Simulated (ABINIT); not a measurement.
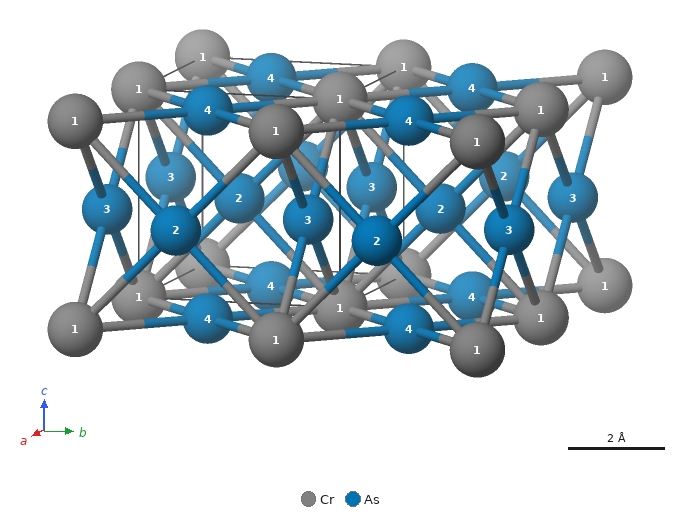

**Figure 1.** The input geometry (ball-and-stick view of the cell of the calculation, repeated 2 × 2 × 1, seen slightly off an axis; atoms are numbered from 1 in the order of the input). An atom can appear more than once, as a periodic image.

**Hubbard response calculation of CrAs$_{3}$ (part 1 of 4)**

- system: CrAs$_{3}$ (Pm-3m, 4 atoms in the cell)
- method: Kohn-Sham DFT of a periodic cell, PBE, DFT+U, unnamed-code PAW PBE default generated set, frozen core, spin-polarised (ABINIT 10.8.3)

The structure was made by swapping elements on the sites of another compound; it need not be a known phase. Some settings of this run were made unusual or wrong on purpose.

## The input
```
# Datasets
ndtset 3

# Pseudopotentials
pp_dirpath "./"
pseudos "Cr.GGA_PBE-dft.xml, As.GGA_PBE-dft.xml"

# Structure
acell 3*1.0
rprim
     8.3546714766     0.0000000000     0.0000000000
     0.0000000000     8.3546714766     0.0000000000
     0.0000000000     0.0000000000     8.3546714766
ntypat 2
znucl 24 33
natom 4
typat 1 2 2 2
xred
            0.0            0.0            0.0
            0.0            1/2            1/2
            1/2            0.0            1/2
            1/2            1/2            0.0

# Plane-wave basis
ecut 14.0
pawecutdg 28.0
pawxcdev 0

# k points
kptopt 2
ngkpt 3 3 3
nshiftk 1
shiftk 0.0 0.0 0.0

# Exchange and correlation
ixc 11

# Bands and occupations
nband 37
occopt 3
tsmear 0.05 eV

# Spin
nsppol 2
spinat
     0.0000000000     0.0000000000     3.0000000000
     0.0000000000     0.0000000000     0.0000000000
     0.0000000000     0.0000000000     0.0000000000
     0.0000000000     0.0000000000     0.0000000000
nsym 1

# DFT+U
usepawu 1
lpawu 2 -1
upawu 4.0 0.0 eV
jpawu 0.0 0.0 eV
dmatpuopt 3

# SCF cycle
nstep 75
tolvrs 1.0e-9

# Output
prteig 0
prtebands 0
prtden 0
prtwf 0

# Linear response
irdwfk 1
macro_uj 1
pawujat 1
pawujv1 -3.0 eV
pawujv2 0.05 eV
pawujv3 0.1 eV
```

## File gs.abi
```
# Pseudopotentials
pp_dirpath "./"
pseudos "Cr.GGA_PBE-dft.xml, As.GGA_PBE-dft.xml"

# Structure
acell 3*1.0
rprim
     8.3546714766     0.0000000000     0.0000000000
     0.0000000000     8.3546714766     0.0000000000
     0.0000000000     0.0000000000     8.3546714766
ntypat 2
znucl 24 33
natom 4
typat 1 2 2 2
xred
            0.0            0.0            0.0
            0.0            1/2            1/2
            1/2            0.0            1/2
            1/2            1/2            0.0

# Plane-wave basis
ecut 14.0
pawecutdg 28.0
pawxcdev 0

# k points
kptopt 2
ngkpt 3 3 3
nshiftk 1
shiftk 0.0 0.0 0.0

# Exchange and correlation
ixc 11

# Bands and occupations
nband 37
occopt 3
tsmear 0.05 eV

# Spin
nsppol 2
spinat
     0.0000000000     0.0000000000     3.0000000000
     0.0000000000     0.0000000000     0.0000000000
     0.0000000000     0.0000000000     0.0000000000
     0.0000000000     0.0000000000     0.0000000000
nsym 1

# DFT+U
usepawu 1
lpawu 2 -1
upawu 4.0 0.0 eV
jpawu 0.0 0.0 eV
dmatpuopt 3

# SCF cycle
nstep 120
tolvrs 1.0e-9

# Output
prteig 0
prtebands 0
prtden 0
```

Launch command:
```bash
abinit gs.abi > log 2>&1
ln -s gso_WFK runi_DS1_WFK
ln -s gso_WFK runi_DS2_WFK
ln -s gso_WFK runi_DS3_WFK
abinit run.abi > log 2>&1
lruj runo_DS1_LRUJ.nc runo_DS2_LRUJ.nc runo_DS3_LRUJ.nc > lruj.log 2>&1
```

## Output
```
.Version 10.8.3 of ABINIT
 DATASET    1 : space group P1 (#  1); Bravais aP (primitive triclinic)
================================================================================
 Values of the parameters that define the memory need for DATASET  1.
     intxc =       0    ionmov =       0      iscf =      17    lmnmax =      31
     lnmax =       9     mgfft =      30  mpssoang =       4    mqgrid =    3001
     natom =       4  nloc_mem =       2    nspden =       2   nspinor =       1
    nsppol =       2      nsym =       1    n1xccc =       1    ntypat =       2
    occopt =       3   xclevel =       2
       mpw =        1463          nfft =       27000          nkpt =          14
 PAW method is used; the additional fine FFT grid is defined by:
   mgfftf=        40    nfftf =     64000
================================================================================
================================================================================

 DATASET    2 : space group P1 (#  1); Bravais aP (primitive triclinic)
================================================================================
 Values of the parameters that define the memory need for DATASET  2.
     intxc =       0    ionmov =       0      iscf =      17    lmnmax =      31
     lnmax =       9     mgfft =      30  mpssoang =       4    mqgrid =    3001
     natom =       4  nloc_mem =       2    nspden =       2   nspinor =       1
    nsppol =       2      nsym =       1    n1xccc =       1    ntypat =       2
    occopt =       3   xclevel =       2
       mpw =        1463          nfft =       27000          nkpt =          14
 PAW method is used; the additional fine FFT grid is defined by:
   mgfftf=        40    nfftf =     64000
================================================================================
================================================================================

 DATASET    3 : space group P1 (#  1); Bravais aP (primitive triclinic)
================================================================================
 Values of the parameters that define the memory need for DATASET  3.
     intxc =       0    ionmov =       0      iscf =      17    lmnmax =      31
     lnmax =       9     mgfft =      30  mpssoang =       4    mqgrid =    3001
     natom =       4  nloc_mem =       2    nspden =       2   nspinor =       1
    nsppol =       2      nsym =       1    n1xccc =       1    ntypat =       2
    occopt =       3   xclevel =       2
       mpw =        1463          nfft =       27000          nkpt =          14
 PAW method is used; the additional fine FFT grid is defined by:
   mgfftf=        40    nfftf =     64000
================================================================================
================================================================================

--------------------------------------------------------------------------------
------------- Echo of variables that govern the present computation ------------
--------------------------------------------------------------------------------
 -outvars: echo values of preprocessed input variables --------
            acell      1.0000000000E+00  1.0000000000E+00  1.0000000000E+00 Bohr
              amu      5.19961000E+01  7.49215900E+01
         atvshift1      -0.11025   -0.11025   -0.11025   -0.11025   -0.11025
                        -0.11025   -0.11025   -0.11025   -0.11025   -0.11025
                         0.00000    0.00000    0.00000    0.00000    0.00000
                         0.00000    0.00000    0.00000    0.00000    0.00000
                         0.00000    0.00000    0.00000    0.00000    0.00000
                         0.00000    0.00000    0.00000    0.00000    0.00000
                         0.00000    0.00000    0.00000    0.00000    0.00000
                         0.00000    0.00000    0.00000    0.00000    0.00000
         atvshift2       0.00184    0.00184    0.00184    0.00184    0.00184
                         0.00184    0.00184    0.00184    0.00184    0.00184
                         0.00000    0.00000    0.00000    0.00000    0.00000
                         0.00000    0.00000    0.00000    0.00000    0.00000
                         0.00000    0.00000    0.00000    0.00000    0.00000
                         0.00000    0.00000    0.00000    0.00000    0.00000
                         0.00000    0.00000    0.00000    0.00000    0.00000
                         0.00000    0.00000    0.00000    0.00000    0.00000
         atvshift3       0.00367    0.00367    0.00367    0.00367    0.00367
                         0.00367    0.00367    0.00367    0.00367    0.00367
                         0.00000    0.00000    0.00000    0.00000    0.00000
                         0.00000    0.00000    0.00000    0.00000    0.00000
                         0.00000    0.00000    0.00000    0.00000    0.00000
                         0.00000    0.00000    0.00000    0.00000    0.00000
                         0.00000    0.00000    0.00000    0.00000    0.00000
                         0.00000    0.00000    0.00000    0.00000    0.00000
           diemix      4.50000000E-01
        dmatpuopt           3
             ecut      1.40000000E+01 Hartree
           irdwfk           1
              ixc          11
           jdtset        1    2    3
           kptopt           2
         kptrlatt        3    0    0      0    3    0      0    0    3
          kptrlen      2.50640144E+01
            lpawu           2      -1
         macro_uj        1
            natom           4
            nband          37
        natvshift        5
           ndtset           3
            ngfft          30      30      30
          ngfftdg          40      40      40
             nkpt          14
           nspden           2
           nsppol           2
            nstep          75
             nsym           1
           ntypat           2
           occopt           3
        pawecutdg      2.80000000E+01 Hartree
           pawujv1    -1.1024796653E-01 Hartree
           pawujv2     1.8374661088E-03 Hartree
           pawujv3     3.6749322176E-03 Hartree
         pawxcdev           0
           prtden           0
        prtebands           0
           prteig           0
            prtwf           0
            rprim      8.3546714766E+00  0.0000000000E+00  0.0000000000E+00
                       0.0000000000E+00  8.3546714766E+00  0.0000000000E+00
                       0.0000000000E+00  0.0000000000E+00  8.3546714766E+00
          spgroup           1
           spinat      0.0000000000E+00  0.0000000000E+00  3.0000000000E+00
                       0.0000000000E+00  0.0000000000E+00  0.0000000000E+00
                       0.0000000000E+00  0.0000000000E+00  0.0000000000E+00
                       0.0000000000E+00  0.0000000000E+00  0.0000000000E+00
           tolvrs      1.00000000E-09
           tsmear      1.83746611E-03 Hartree
            typat      1  2  2  2
            upawu      1.46997289E-01  0.00000000E+00 Hartree
          usepawu           1
           useylm           1
           xangst      0.0000000000E+00  0.0000000000E+00  0.0000000000E+00
                       0.0000000000E+00  2.2105508735E+00  2.2105508735E+00
                       2.2105508735E+00  0.0000000000E+00  2.2105508735E+00
                       2.2105508735E+00  2.2105508735E+00  0.0000000000E+00
            xcart      0.0000000000E+00  0.0000000000E+00  0.0000000000E+00
                       0.0000000000E+00  4.1773357383E+00  4.1773357383E+00
                       4.1773357383E+00  0.0000000000E+00  4.1773357383E+00
                       4.1773357383E+00  4.1773357383E+00  0.0000000000E+00
             xred      0.0000000000E+00  0.0000000000E+00  0.0000000000E+00
                       0.0000000000E+00  5.0000000000E-01  5.0000000000E-01
                       5.0000000000E-01  0.0000000000E+00  5.0000000000E-01
                       5.0000000000E-01  5.0000000000E-01  0.0000000000E+00
            znucl       24.00000   33.00000

================================================================================

 chkinp: Checking input parameters for consistency, jdtset=   1.

 chkinp: Checking input parameters for consistency, jdtset=   2.

 chkinp: Checking input parameters for consistency, jdtset=   3.

================================================================================
== DATASET  1 ==================================================================

--- !DatasetInfo
iteration_state: {dtset: 1, }
dimensions: {natom: 4, nkpt: 14, mband: 37, nsppol: 2, nspinor: 1, nspden: 2, mpw: 1463, }
cutoff_energies: {ecut:  14.0, pawecutdg:  28.0, }
electrons: {nelect:   5.90000000E+01, charge:   0.00000000E+00, occopt:   3.00000000E+00, tsmear:   1.83746611E-03, }
meta: {optdriver: 0, ionmov: 0, optcell: 0, iscf: 17, paral_kgb: 0, }
...

 Exchange-correlation functional for the present dataset will be:
  GGA: Perdew-Burke-Ernzerhof functional - ixc=11
  J.P.Perdew, K.Burke, M.Ernzerhof, PRL 77, 3865 (1996)

 Real(R)+Recip(G) space primitive vectors, cartesian coordinates (Bohr,Bohr^-1):
 R(1)=  8.3546715  0.0000000  0.0000000  G(1)=  0.1196935  0.0000000  0.0000000
 R(2)=  0.0000000  8.3546715  0.0000000  G(2)=  0.0000000  0.1196935  0.0000000
 R(3)=  0.0000000  0.0000000  8.3546715  G(3)=  0.0000000  0.0000000  0.1196935
 Unit cell volume ucvol=  5.8316054E+02 bohr^3
 Angles (23,13,12)=  9.00000000E+01  9.00000000E+01  9.00000000E+01 degrees

 Coarse grid specifications (used for wave-functions):

 getcut: wavevector=  0.0000  0.0000  0.0000  ngfft=  30  30  30
         ecut(hartree)=     14.000   => boxcut(ratio)=   2.13188

 Fine grid specifications (used for densities):

 getcut: wavevector=  0.0000  0.0000  0.0000  ngfft=  40  40  40
         ecut(hartree)=     28.000   => boxcut(ratio)=   2.00996

--- Pseudopotential description ------------------------------------------------
- pspini: atom type   1  psp file is ./Cr.GGA_PBE-dft.xml
 Pseudopotential format is: paw10
 basis_size (lnmax)=  9 (lmn_size= 31), orbitals=   0   0   0   1   1   2   2   2   3
 Spheres core radius: rc_sph= 2.63805767
 Shapefunction is NUMERIC type: directly read from atomic data file
 Radius for shape functions =  2.63805767
 Compensation charge density is not taken into account in XC energy/potential

- pspini: atom type   2  psp file is ./As.GGA_PBE-dft.xml
 Pseudopotential format is: paw10
 basis_size (lnmax)=  8 (lmn_size= 30), orbitals=   0   0   1   1   2   2   2   3
 Spheres core radius: rc_sph= 2.63805767
 Shapefunction is NUMERIC type: directly read from atomic data file
 Radius for shape functions =  2.63805767
 Compensation charge density is not taken into account in XC energy/potential

   9.33512391E+03                                ecore*ucvol(ha*bohr**3)
--------------------------------------------------------------------------------

-inwffil : will read wavefunctions from disk file runi_DS1_WFK

 ******************************************
 DFT+U Method used: FLL
 ******************************************

================================================================================

--- !BeginCycle
iteration_state: {dtset: 1, }
solver: {iscf: 17, nstep: 75, nline: 4, wfoptalg: 10, }
tolerances: {tolvrs: 1.00E-09, }
...

     iter   Etot(hartree)      deltaE(h)  residm     nres2   difmagsph maxmagsph
 ETOT  1  -429.37579585737    -4.294E+02 4.792E-04 3.229E+00 4.527E+00 4.527E+00
 ETOT  2  -429.36147219027     1.432E-02 8.615E-05 2.876E-01 8.223E-02 4.445E+00
 ETOT  3  -429.36051425522     9.579E-04 3.011E-05 9.265E-02 1.295E-02 4.458E+00
 ETOT  4  -429.35999478738     5.195E-04 1.076E-04 7.099E-03 1.538E-02 4.442E+00
 ETOT  5  -429.36004459601    -4.981E-05 1.668E-05 2.019E-03 3.544E-03 4.446E+00
 ETOT  6  -429.36007816034    -3.356E-05 7.222E-06 6.524E-04 3.346E-03 4.449E+00
 ETOT  7  -429.36008983647    -1.168E-05 5.131E-06 2.169E-04 1.054E-03 4.449E+00
 ETOT  8  -429.36010250004    -1.266E-05 1.097E-06 1.415E-04 2.139E-03 4.451E+00
 ETOT  9  -429.36010543423    -2.934E-06 2.496E-06 1.096E-05 1.186E-03 4.452E+00
 ETOT 10  -429.36010621503    -7.808E-07 2.025E-07 1.823E-06 4.435E-04 4.452E+00
 ETOT 11  -429.36010627907    -6.404E-08 5.922E-08 4.469E-07 2.838E-05 4.452E+00
 ETOT 12  -429.36010629803    -1.895E-08 1.259E-08 1.912E-07 3.449E-05 4.452E+00
 ETOT 13  -429.36010630851    -1.049E-08 6.317E-09 3.720E-08 3.026E-05 4.452E+00
 ETOT 14  -429.36010630857    -5.446E-11 3.055E-09 7.524E-09 1.251E-05 4.452E+00
 ETOT 15  -429.36010630885    -2.793E-10 2.761E-10 3.195E-09 6.622E-06 4.452E+00
 ETOT 16  -429.36010630892    -7.657E-11 1.438E-10 6.220E-10 2.777E-06 4.452E+00

 At SCF step   16       nres2   =  6.22E-10 < tolvrs=  1.00E-09 =>converged.

 Cartesian components of stress tensor (hartree/bohr^3)
  sigma(1 1)=  2.65175494E-04  sigma(3 2)= -6.21984913E-12
  sigma(2 2)=  2.65176618E-04  sigma(3 1)= -8.15552018E-12
  sigma(3 3)=  2.65175083E-04  sigma(2 1)= -2.11411105E-12

--- !ResultsGS
iteration_state: {dtset: 1, }
comment   : Summary of ground state results
lattice_vectors:
- [  8.3546715,   0.0000000,   0.0000000, ]
- [  0.0000000,   8.3546715,   0.0000000, ]
- [  0.0000000,   0.0000000,   8.3546715, ]
lattice_lengths: [   8.35467,    8.35467,    8.35467, ]
lattice_angles: [ 90.000,  90.000,  90.000, ] # degrees, (23, 13, 12)
lattice_volume:   5.8316054E+02
convergence: {deltae: -7.657E-11, res2:  6.220E-10, residm:  1.438E-10, diffor: null, }
etotal    :  -4.29360106E+02
entropy   :   0.00000000E+00
fermie    :   1.01047235E-01
cartesian_stress_tensor: # hartree/bohr^3
- [  2.65175494E-04,  -2.11411105E-12,  -8.15552018E-12, ]
- [ -2.11411105E-12,   2.65176618E-04,  -6.21984913E-12, ]
- [ -8.15552018E-12,  -6.21984913E-12,   2.65175083E-04, ]
pressure_GPa:  -7.8017E+00
xred      :
- [  0.0000E+00,   0.0000E+00,   0.0000E+00, Cr]
- [  0.0000E+00,   5.0000E-01,   5.0000E-01, As]
- [  5.0000E-01,   0.0000E+00,   5.0000E-01, As]
- [  5.0000E-01,   5.0000E-01,   0.0000E+00, As]
cartesian_forces: # hartree/bohr
- [ -9.21820611E-08,  -8.22009986E-08,  -7.75962054E-08, ]
- [  3.70811126E-08,   2.41804308E-08,   2.71000246E-08, ]
- [  1.76628581E-08,   2.81183348E-08,   2.40367038E-08, ]
- [  3.74380904E-08,   2.99022329E-08,   2.64594769E-08, ]
force_length_stats: {min:   4.09924437E-08, max:   1.45861947E-07, mean:   7.33734183E-08, }
...

 Integrated electronic and magnetization densities in atomic spheres:
 ------------------------------------------------------------------------------------------------------------
 Radius=ratsph(iatom), smearing ratsm=  0.0000. Diff(up-dn)=approximate z local magnetic moment.
    Atom    Radius    up_density   dn_density  Total(up+dn)  Diff(up-dn)
    1 Cr   2.63806     8.732591     4.280896     13.013487     4.451695
    2 As   2.63806     6.815538     6.901097     13.716635    -0.085559
    3 As   2.63806     6.815538     6.901097     13.716636    -0.085559
    4 As   2.63806     6.815538     6.901097     13.716635    -0.085559
 ------------------------------------------------------------------------------------------------------------
  Sum:                29.179205    24.984188     54.163393     4.195018
 Total magnetization (from the atomic spheres):                4.195018
 Total magnetization (exact up - dn):                          4.336368
```

The ABINIT run behind this (4 atoms in its input) took 11 min of wall time on one thread of Arm Neoverse V1. The host was shared, so the time is rough.
